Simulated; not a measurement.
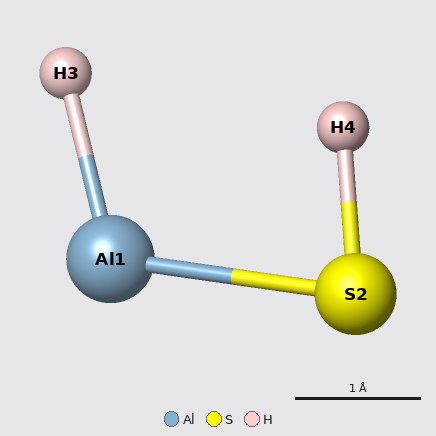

(Drawn from a calculation with the program.)

Atoms carry their numbers in the input. The species is neutral and a spin doublet. Geometry: moved along internal coordinates away from the minimum.

How are the neighbours of atom 2 arranged?

S2 has 2 neighbours (Al1 at 2.20, H4 at 1.38 Å); the arrangement is bent.

What is the geometry at Al1?

Al1 has 2 neighbours (S2 at 2.20, H3 at 1.60 Å); the arrangement is bent.

Time and hardware: the PBE-D4/def2-TZVPP run behind this (4 atoms in its input) took 2.2 s on 2 threads (processor not recorded). The program was a development build.
